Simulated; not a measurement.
# Geometry relaxation, with input and output: Re₃B (part 1 of 2)

The run: geometry relaxation of Re₃B (P-6m2, 4 atoms in the cell). Method and program: DFT PBE, scalar-relativistic, plane waves, PAW, no spin polarisation.

The structure was made by a generator, so it may or may not be a known phase.

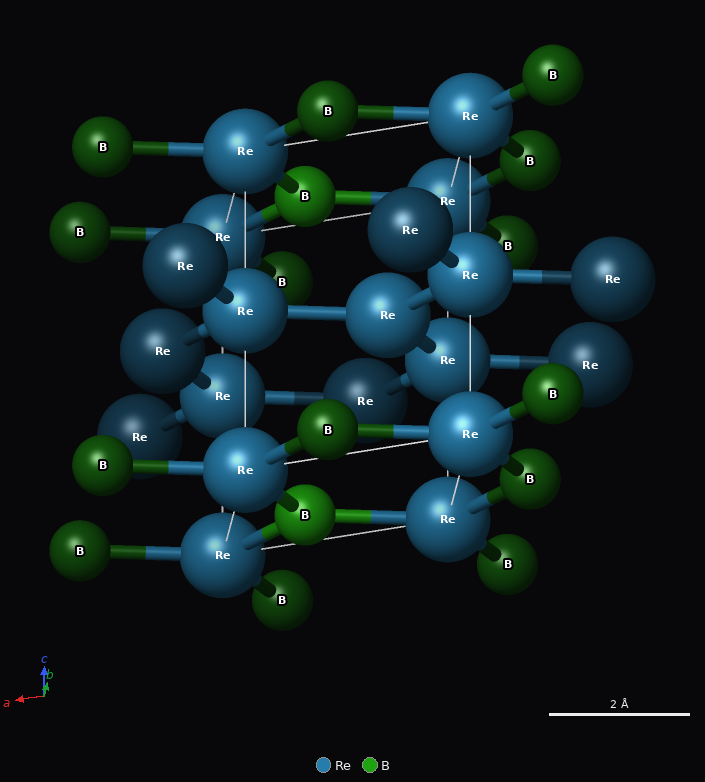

Figure 1. The input geometry (ball-and-stick view of the cell of the calculation, seen at an oblique angle; neighbours outside the cell are drawn fainter). An atom can appear more than once, as a periodic image. Near neighbours in the periodic cell (some may lie outside the picture): Re has 3 Re at 2.05 Å; Re has 3 B at 2.05 Å; B has 3 Re at 2.05 Å.

**Key numbers**

- outcome: converged
- space group (tolerance 0.01 Å): P-6m2 (187)
- electrons treated: 48
- free energy: −32753.7018 eV
- Fermi energy: 15.300 eV
- gap on the k-point mesh: none (metallic)
- pressure: 0.10 GPa
- final volume: 70.36 Å³
- largest force (length of the vector) at the end: under 0.001 eV/Å
- final cell: a = 4.037 Å, b = 4.037 Å, c = 4.985 Å, α = 90.00°, β = 90.00°, γ = 120.00°
- hardware: 1 thread of AMD EPYC (Zen 3), 16 GiB of memory available, shared host
- wall time: 24 s
- peak memory: 0.39 GiB

**Remarks**

Spin–orbit coupling is left out, which matters for Re.

**Input file**
```yaml
crystal:
  lattice:
    - [3.5429739, 0.0, 0.0]
    - [-1.77148695, 3.0683054, 0.0]
    - [0.0, 0.0, 4.85249216]
  atoms:
    - { symbol: Re, position: [0.0, 0.0, 0.5] }
    - { symbol: Re, position: [0.33333333, 0.66666667, 0.5] }
    - { symbol: Re, position: [0.0, 0.0, 0.0] }
    - { symbol: B, position: [0.66666667, 0.33333333, 0.0] }
basis:
  ecutwfc: 420
kpoints:
  mp_grid: { grid: [6, 6, 4] }
hamiltonian:
  xc: pbe
scf:
  occupations: { method: gaussian, width: 0.1 }
  lower_state_search: "off"
output:
  forces: true
  stress: true
  eigenvalues: true
relax:
  adjacent_minimum: "off"
  f_tol: 0.04
  max_steps: 70
  cell: { stress_tol: 0.4 }
```

Launch command:
```bash
dft run input.yaml --threads 1 --pin off --max-ram 2560MiB --backend cpu --events-out ev --progress --plain --runs-dir out
```

**Output**
```
Engine: dft, x86_64-unknown-linux-gnu
Pseudopotentials: kind: paw
Pseudopotential: Re, paw, valence charge 15, recommended cutoff 420 eV (normal), Re.paw
Pseudopotential: B, paw, valence charge 3, recommended cutoff 420 eV (normal), B.paw
Functional definition: PBE
  parameter kappa = 0.804
  parameter beta = 0.06672455060314922
  exchange = pbe_x(kappa = kappa, mu = beta*pi^2/3)
  correlation = pbe_c(beta = beta)
Crystal: 4 atoms, lattice volume = 52.751 Å³
Basis set: ecut = 420 eV, 995 PW (Γ), exchange–correlation on 48×48×72 points (8 copies of the dense FFT grid, shifted against one another)
Bands: 29, of which v1, the nominal top of the filled ones, is band 24 counted from 1 (23 counted from 0)
Symmetry: 12 space group operations
Space group: P-6m2 (ITA 187), of the structure as read, at distance tolerance 3.8e-5 Å
k-points: 21 of 144 (time reversal used)
Non-local potential: Re, projectors of the file, l = 0: 3, l = 1: 2, l = 2: 2, l = 3: 1
Non-local potential: B, projectors of the file, l = 0: 2, l = 1: 2, l = 2: 1
PAW form: soft (Blöchl's): semilocal exchange-correlation on the pseudo side does not see the compensation charge
PAW one-centre angular grid: Re, 590 points (default); XC on 64 Gauss nodes
PAW one-centre angular grid: B, 110 points (default); XC on 64 Gauss nodes
Initial density: superposition of atomic densities (neutral atoms: chi_scale 0, normalization atom), corrected by the library's trained network
Initial wavefunctions: pseudopotential atomic-orbital guess
Functional: x = pbe(κ = 0.804, μ = 0.2195149727645171), c = pbe(β = 0.06672455060314922)
SCF iter   1: F=—  HF=-32748.185625 eV  |F-HF|=—  |Δ(HF+E_count)|=         —  Δρ=3.49e-2  dr2=2.16e0  ethr=1.77e-3  ⟨swp⟩=5.3  Hψ=2375  notcnv=0
preconditioner: auto → Kerker (q_TF=auto, 2.686 Å⁻¹)  [metal: Δε(μ)=0.091 eV  Ē_g=6.730 eV  σ=0.100 eV  W_gap=0.40  n_scr=22 (ndim 8)  ℏωp=25.0 eV  f_vac=0.000  D(μ)=2.42/eV (n_scr^D=22)]
SCF iter   2: F=—  HF=-32747.977305 eV  |F-HF|=—  |Δ(HF+E_count)|=   2.08e-1  Δρ=2.23e-2  dr2=9.50e-1  ethr=1.77e-3  ⟨swp⟩=1.1  Hψ=779  notcnv=0
preconditioner: auto → Resta (q_TF=auto, 2.686 Å⁻¹)  ε∞=14.9  [insulator: Δε(μ)=0.130 eV  Ē_g=6.711 eV  σ=0.100 eV  W_gap=0.58  n_scr=22 (ndim 8)  ℏωp=25.0 eV  f_vac=0.000  D(μ)=1.88/eV (n_scr^D=20)  ε∞_Penn≈14.9]
SCF iter   3: F=—  HF=-32747.814920 eV  |F-HF|=—  |Δ(HF+E_count)|=   1.62e-1  Δρ=5.27e-3  dr2=1.82e-2  ethr=1.77e-3  ⟨swp⟩=2.0  Hψ=863  notcnv=0  defer=2
SCF iter   4: F=—  HF=-32747.812468 eV  |F-HF|=—  |Δ(HF+E_count)|=   2.45e-3  Δρ=2.19e-3  dr2=8.07e-3  ethr=3.78e-5  ⟨swp⟩=2.3  Hψ=1061  notcnv=0  defer=6
SCF iter   5: F=—  HF=-32747.811526 eV  |F-HF|=—  |Δ(HF+E_count)|=   9.42e-4  Δρ=7.73e-4  dr2=1.11e-3  ethr=1.68e-5  ⟨swp⟩=1.0  Hψ=602  notcnv=0  defer=6
SCF iter   6: F=—  HF=-32747.811368 eV  |F-HF|=—  |Δ(HF+E_count)|=   1.58e-4  Δρ=1.56e-4  dr2=4.02e-5  ethr=2.31e-6  ⟨swp⟩=1.3  Hψ=609  notcnv=0  defer=6
SCF iter   7: F=—  HF=-32747.811323 eV  |F-HF|=—  |Δ(HF+E_count)|=   4.48e-5  Δρ=2.35e-5  dr2=5.65e-7  ethr=8.37e-8  ⟨swp⟩=2.0  Hψ=759  notcnv=0  defer=6
SCF iter   8: F=-32747.811323 eV  HF=-32747.811323 eV  |F-HF|=7.82e-10  |Δ(HF+E_count)|=   2.67e-8  Δρ=4.84e-6  dr2=1.32e-8  ethr=2.08e-10  ⟨swp⟩=7.2  Hψ=2464  notcnv=0
SCF 1 converged in 8 iterations: F = -32747.811323 eV  dr2 = 1.32e-8
  greatest PAW one-centre occupation: 1.000 electrons in one spin orbital (limit 2), on the Re atom at site 0 (counted from 0), in its partial waves of l = 1
relax step   1: F+E_penalty+E_count = -32747.81132347 eV  Δ(F+E_penalty+E_count) = +0.000e0 eV  max|allowed force component| = 1.166e-15 eV/Å  Δτ_max = 0.0000 Å  P = +114.804 GPa  Ω = 52.751 Å³  (8 SCF iters, dr2 threshold 1.00e-7 eV, accepted)
Crystal: 4 atoms, lattice volume = 59.075 Å³
Basis set: ecut = 420 eV, 1181 PW (Γ), exchange–correlation on 48×48×72 points (8 copies of the dense FFT grid, shifted against one another)
Initial density: handed on by an earlier stage of this run
Initial wavefunctions: those handed on with the density
iter 1 solved again at ethr=5.49e-4 eV; its pass at ethr=3.10e-3 eV (dr2=2.64e-1 eV) is discarded
SCF iter   1: F=—  HF=-32751.640272 eV  |F-HF|=—  |Δ(HF+E_count)|=         —  Δρ=1.61e-2  dr2=2.64e-1  ethr=5.49e-4  ⟨swp⟩=1.0  Hψ=2979  notcnv=0
preconditioner: auto → Kerker (q_TF=auto, 2.636 Å⁻¹)  [metal: Δε(μ)=0.038 eV  Ē_g=5.900 eV  σ=0.100 eV  W_gap=0.20  n_scr=22 (ndim 8)  ℏωp=23.7 eV  f_vac=0.000  D(μ)=2.36/eV (n_scr^D=22)]
SCF iter   2: F=—  HF=-32751.596547 eV  |F-HF|=—  |Δ(HF+E_count)|=   4.37e-2  Δρ=9.41e-3  dr2=1.01e-1  ethr=5.49e-4  ⟨swp⟩=1.6  Hψ=633  notcnv=0
SCF iter   3: F=—  HF=-32751.570889 eV  |F-HF|=—  |Δ(HF+E_count)|=   2.57e-2  Δρ=1.73e-3  dr2=2.17e-3  ethr=2.11e-4  ⟨swp⟩=2.0  Hψ=903  notcnv=0
SCF iter   4: F=—  HF=-32751.570907 eV  |F-HF|=—  |Δ(HF+E_count)|=   1.78e-5  Δρ=3.92e-4  dr2=9.55e-5  ethr=4.52e-6  ⟨swp⟩=2.3  Hψ=953  notcnv=0
SCF iter   5: F=—  HF=-32751.570931 eV  |F-HF|=—  |Δ(HF+E_count)|=   2.45e-5  Δρ=9.98e-5  dr2=7.57e-6  ethr=1.99e-7  ⟨swp⟩=2.0  Hψ=810  notcnv=0
SCF iter   6: F=-32751.570933 eV  HF=-32751.570933 eV  |F-HF|=8.15e-8  |Δ(HF+E_count)|=   2.26e-6  Δρ=2.08e-5  dr2=3.20e-7  ethr=8.33e-10  ⟨swp⟩=3.4  Hψ=2524  notcnv=0
SCF 2 converged in 6 iterations: F = -32751.570933 eV  dr2 = 3.20e-7
  greatest PAW one-centre occupation: 1.000 electrons in one spin orbital (limit 2), on the Re atom at site 0 (counted from 0), in its partial waves of l = 0
relax step   2: F+E_penalty+E_count = -32751.57093321 eV  Δ(F+E_penalty+E_count) = -3.760e0 eV  max|allowed force component| = 2.683e-16 eV/Å  Δτ_max = 0.0000 Å  P = +55.479 GPa  Ω = 59.075 Å³  energy of the carried Pulay correction = -7.646e-3 eV  (6 SCF iters, dr2 threshold 4.00e-7 eV, accepted)
Crystal: 4 atoms, lattice volume = 65.436 Å³
Basis set: ecut = 420 eV, 1289 PW (Γ), exchange–correlation on 48×48×72 points (8 copies of the dense FFT grid, shifted against one another)
iter 1 solved again at ethr=3.44e-4 eV; its pass at ethr=3.10e-3 eV (dr2=1.65e-1 eV) is discarded
SCF iter   1: F=—  HF=-32753.351376 eV  |F-HF|=—  |Δ(HF+E_count)|=         —  Δρ=1.32e-2  dr2=1.67e-1  ethr=3.44e-4  ⟨swp⟩=1.0  Hψ=2997  notcnv=0
preconditioner: auto → Kerker (q_TF=auto, 2.591 Å⁻¹)  [metal: Δε(μ)=0.049 eV  Ē_g=5.291 eV  σ=0.100 eV  W_gap=0.26  n_scr=22 (ndim 8)  ℏωp=22.5 eV  f_vac=0.000  D(μ)=3.31/eV (n_scr^D=22)]
SCF iter   2: F=—  HF=-32753.319822 eV  |F-HF|=—  |Δ(HF+E_count)|=   3.16e-2  Δρ=7.37e-3  dr2=5.56e-2  ethr=3.44e-4  ⟨swp⟩=1.9  Hψ=673  notcnv=0
SCF iter   3: F=—  HF=-32753.303878 eV  |F-HF|=—  |Δ(HF+E_count)|=   1.59e-2  Δρ=1.51e-3  dr2=2.58e-3  ethr=1.16e-4  ⟨swp⟩=2.0  Hψ=853  notcnv=0
SCF iter   4: F=—  HF=-32753.303717 eV  |F-HF|=—  |Δ(HF+E_count)|=   1.61e-4  Δρ=3.88e-4  dr2=1.16e-4  ethr=5.37e-6  ⟨swp⟩=2.0  Hψ=830  notcnv=0
SCF iter   5: F=—  HF=-32753.303881 eV  |F-HF|=—  |Δ(HF+E_count)|=   1.64e-4  Δρ=1.01e-4  dr2=8.77e-6  ethr=2.41e-7  ⟨swp⟩=2.0  Hψ=813  notcnv=0
SCF iter   6: F=-32753.303884 eV  HF=-32753.303884 eV  |F-HF|=2.53e-9  |Δ(HF+E_count)|=   3.09e-6  Δρ=2.16e-5  dr2=3.07e-7  ethr=8.33e-10  ⟨swp⟩=3.9  Hψ=2712  notcnv=0
SCF 3 converged in 6 iterations: F = -32753.303884 eV  dr2 = 3.07e-7
relax step   3: F+E_penalty+E_count = -32753.30388382 eV  Δ(F+E_penalty+E_count) = -1.733e0 eV  max|allowed force component| = 3.099e-16 eV/Å  Δτ_max = 0.0000 Å  P = +18.147 GPa  Ω = 65.436 Å³  energy of the carried Pulay correction = -1.452e-2 eV  (6 SCF iters, dr2 threshold 4.00e-7 eV, accepted)
Crystal: 4 atoms, lattice volume = 68.937 Å³
Basis set: ecut = 420 eV, 1385 PW (Γ), exchange–correlation on 48×48×72 points (8 copies of the dense FFT grid, shifted against one another)
iter 1 solved again at ethr=9.27e-5 eV; its pass at ethr=3.10e-3 eV (dr2=4.45e-2 eV) is discarded
SCF iter   1: F=—  HF=-32753.626770 eV  |F-HF|=—  |Δ(HF+E_count)|=         —  Δρ=6.77e-3  dr2=4.56e-2  ethr=9.27e-5  ⟨swp⟩=1.0  Hψ=2981  notcnv=0
preconditioner: auto → Kerker (q_TF=auto, 2.569 Å⁻¹)  [metal: Δε(μ)=0.018 eV  Ē_g=5.006 eV  σ=0.100 eV  W_gap=0.10  n_scr=22 (ndim 8)  ℏωp=21.9 eV  f_vac=0.000  D(μ)=3.95/eV (n_scr^D=40)]
SCF iter   2: F=—  HF=-32753.618873 eV  |F-HF|=—  |Δ(HF+E_count)|=   7.90e-3  Δρ=3.60e-3  dr2=1.28e-2  ethr=9.27e-5  ⟨swp⟩=1.9  Hψ=671  notcnv=0
SCF iter   3: F=—  HF=-32753.615418 eV  |F-HF|=—  |Δ(HF+E_count)|=   3.46e-3  Δρ=7.46e-4  dr2=6.62e-4  ethr=2.66e-5  ⟨swp⟩=2.0  Hψ=844  notcnv=0
SCF iter   4: F=—  HF=-32753.615344 eV  |F-HF|=—  |Δ(HF+E_count)|=   7.44e-5  Δρ=1.97e-4  dr2=3.47e-5  ethr=1.38e-6  ⟨swp⟩=2.0  Hψ=844  notcnv=0
SCF iter   5: F=—  HF=-32753.615534 eV  |F-HF|=—  |Δ(HF+E_count)|=   1.90e-4  Δρ=6.00e-5  dr2=3.29e-6  ethr=7.24e-8  ⟨swp⟩=2.1  Hψ=793  notcnv=0
SCF iter   6: F=-32753.615535 eV  HF=-32753.615535 eV  |F-HF|=3.33e-8  |Δ(HF+E_count)|=   1.18e-6  Δρ=1.33e-5  dr2=1.19e-7  ethr=8.33e-10  ⟨swp⟩=5.0  Hψ=2362  notcnv=0
SCF 4 converged in 6 iterations: F = -32753.615535 eV  dr2 = 1.19e-7
relax step   4: F+E_penalty+E_count = -32753.61553485 eV  Δ(F+E_penalty+E_count) = -3.117e-1 eV  max|allowed force component| = 5.320e-16 eV/Å  Δτ_max = 0.0000 Å  P = +3.774 GPa  Ω = 68.937 Å³  energy of the carried Pulay correction = -1.801e-2 eV  (6 SCF iters, dr2 threshold 4.00e-7 eV, accepted)
Crystal: 4 atoms, lattice volume = 69.888 Å³
iter 1 solved again at ethr=1.67e-5 eV; its pass at ethr=3.10e-3 eV (dr2=8.03e-3 eV) is discarded
SCF iter   1: F=—  HF=-32753.636346 eV  |F-HF|=—  |Δ(HF+E_count)|=         —  Δρ=2.83e-3  dr2=8.32e-3  ethr=1.67e-5  ⟨swp⟩=1.6  Hψ=2938  notcnv=0
preconditioner: auto → Kerker (q_TF=auto, 2.563 Å⁻¹)  [metal: Δε(μ)=0.042 eV  Ē_g=4.934 eV  σ=0.100 eV  W_gap=0.23  n_scr=22 (ndim 8)  ℏωp=21.8 eV  f_vac=0.000  D(μ)=4.28/eV (n_scr^D=40)]
SCF iter   2: F=—  HF=-32753.634990 eV  |F-HF|=—  |Δ(HF+E_count)|=   1.36e-3  Δρ=1.43e-3  dr2=1.92e-3  ethr=1.67e-5  ⟨swp⟩=2.0  Hψ=671  notcnv=0
SCF iter   3: F=—  HF=-32753.634498 eV  |F-HF|=—  |Δ(HF+E_count)|=   4.92e-4  Δρ=2.66e-4  dr2=7.51e-5  ethr=4.01e-6  ⟨swp⟩=2.0  Hψ=842  notcnv=0
SCF iter   4: F=—  HF=-32753.634664 eV  |F-HF|=—  |Δ(HF+E_count)|=   1.66e-4  Δρ=6.90e-5  dr2=4.89e-6  ethr=1.56e-7  ⟨swp⟩=2.0  Hψ=846  notcnv=0
SCF iter   5: F=—  HF=-32753.634665 eV  |F-HF|=—  |Δ(HF+E_count)|=   9.01e-7  Δρ=2.15e-5  dr2=4.56e-7  ethr=1.02e-8  ⟨swp⟩=2.0  Hψ=798  notcnv=0
SCF iter   6: F=-32753.634665 eV  HF=-32753.634665 eV  |F-HF|=4.16e-9  |Δ(HF+E_count)|=   1.32e-7  Δρ=5.25e-6  dr2=1.96e-8  ethr=8.33e-10  ⟨swp⟩=4.2  Hψ=2004  notcnv=0
SCF 5 converged in 6 iterations: F = -32753.634665 eV  dr2 = 1.96e-8
relax step   5: F+E_penalty+E_count = -32753.63466499 eV  Δ(F+E_penalty+E_count) = -1.913e-2 eV  max|allowed force component| = 6.291e-16 eV/Å  Δτ_max = 0.0000 Å  P = +0.165 GPa  Ω = 69.888 Å³  energy of the carried Pulay correction = -1.893e-2 eV  (6 SCF iters, dr2 threshold 4.00e-7 eV, accepted)
Crystal: 4 atoms, lattice volume = 69.996 Å³
iter 1 solved again at ethr=6.16e-7 eV; its pass at ethr=3.10e-3 eV (dr2=2.96e-4 eV) is discarded
SCF iter   1: F=—  HF=-32753.635026 eV  |F-HF|=—  |Δ(HF+E_count)|=         —  Δρ=5.22e-4  dr2=3.58e-4  ethr=6.16e-7  ⟨swp⟩=2.6  Hψ=2801  notcnv=0
preconditioner: auto → Kerker (q_TF=auto, 2.562 Å⁻¹)  [metal: Δε(μ)=0.020 eV  Ē_g=4.929 eV  σ=0.100 eV  W_gap=0.11  n_scr=22 (ndim 8)  ℏωp=21.7 eV  f_vac=0.000  D(μ)=4.29/eV (n_scr^D=40)]
SCF iter   2: F=—  HF=-32753.635155 eV  |F-HF|=—  |Δ(HF+E_count)|=   1.28e-4  Δρ=2.55e-4  dr2=7.47e-5  ethr=6.16e-7  ⟨swp⟩=1.9  Hψ=666  notcnv=0
SCF iter   3: F=—  HF=-32753.635138 eV  |F-HF|=—  |Δ(HF+E_count)|=   1.70e-5  Δρ=5.05e-5  dr2=3.14e-6  ethr=1.56e-7  ⟨swp⟩=2.0  Hψ=671  notcnv=0
iter 4 did not close the SCF: its close was put off for the readings that it lacked (scf_convergence_deferred on its scf_iter line)
SCF iter   4: F=-32753.635137 eV  HF=-32753.635137 eV  |F-HF|=5.97e-8  |Δ(HF+E_count)|=   1.00e-6  Δρ=1.03e-5  dr2=1.20e-7  ethr=6.55e-9  ⟨swp⟩=2.0  Hψ=798  notcnv=0
iter 5 did not close the SCF: its close was put off for the readings that it lacked (scf_convergence_deferred on its scf_iter line)
SCF iter   5: F=-32753.635137 eV  HF=-32753.635137 eV  |F-HF|=2.74e-9  |Δ(HF+E_count)|=   1.82e-8  Δρ=3.08e-6  dr2=9.16e-9  ethr=2.50e-10  ⟨swp⟩=2.0  Hψ=854  notcnv=0
SCF iter   6: F=-32753.635137 eV  HF=-32753.635137 eV  |F-HF|=7.64e-11  |Δ(HF+E_count)|=  4.80e-10  Δρ=9.07e-7  dr2=8.64e-10  ethr=1.91e-11  ⟨swp⟩=1.2  Hψ=1646  notcnv=0
SCF 6 converged in 6 iterations: F = -32753.635137 eV  dr2 = 8.64e-10
relax step   6: F+E_penalty+E_count = -32753.63513659 eV  Δ(F+E_penalty+E_count) = -4.716e-4 eV  max|allowed force component| = 5.736e-16 eV/Å  Δτ_max = 0.0000 Å  P = -0.054 GPa  Ω = 69.996 Å³  energy of the carried Pulay correction = -1.903e-2 eV  (6 SCF iters, dr2 threshold 4.00e-7 eV, accepted)
Basis set: ecut = 420 eV, 1385 PW (Γ), exchange–correlation on 54×54×72 points (8 copies of the dense FFT grid, shifted against one another)
Initial wavefunctions: pseudopotential atomic-orbital guess (no wavefunctions were taken with the density)
iter 1 solved again at ethr=5.37e-7 eV; its pass at ethr=3.10e-3 eV (dr2=2.58e-4 eV) is discarded
SCF iter   1: F=—  HF=-32753.699401 eV  |F-HF|=—  |Δ(HF+E_count)|=         —  Δρ=1.25e-3  dr2=2.28e-4  ethr=5.37e-7  ⟨swp⟩=3.0  Hψ=3727  notcnv=0
preconditioner: auto → Kerker (q_TF=auto, 2.562 Å⁻¹)  [metal: Δε(μ)=0.022 eV  Ē_g=4.928 eV  σ=0.100 eV  W_gap=0.12  n_scr=22 (ndim 8)  ℏωp=21.7 eV  f_vac=0.000  D(μ)=4.29/eV (n_scr^D=40)]
SCF iter   2: F=—  HF=-32753.699605 eV  |F-HF|=—  |Δ(HF+E_count)|=   2.04e-4  Δρ=6.64e-4  dr2=5.88e-5  ethr=4.74e-7  ⟨swp⟩=1.3  Hψ=692  notcnv=0
SCF iter   3: F=—  HF=-32753.699685 eV  |F-HF|=—  |Δ(HF+E_count)|=   8.01e-5  Δρ=4.67e-5  dr2=5.76e-7  ethr=1.22e-7  ⟨swp⟩=2.1  Hψ=915  notcnv=0
SCF iter   4: F=—  HF=-32753.699692 eV  |F-HF|=—  |Δ(HF+E_count)|=   6.52e-6  Δρ=5.71e-6  dr2=4.36e-8  ethr=1.20e-9  ⟨swp⟩=2.0  Hψ=1084  notcnv=0
SCF iter   5: F=—  HF=-32753.699692 eV  |F-HF|=—  |Δ(HF+E_count)|=   6.10e-9  Δρ=1.96e-6  dr2=6.25e-9  ethr=9.08e-11  ⟨swp⟩=2.0  Hψ=756  notcnv=0
SCF iter   6: F=-32753.699692 eV  HF=-32753.699692 eV  |F-HF|=1.06e-10  |Δ(HF+E_count)|=  4.29e-10  Δρ=6.21e-7  dr2=4.98e-10  ethr=5.33e-12  ⟨swp⟩=4.0  Hψ=1981  notcnv=0
SCF 7 converged in 6 iterations: F = -32753.699692 eV  dr2 = 4.98e-10
```
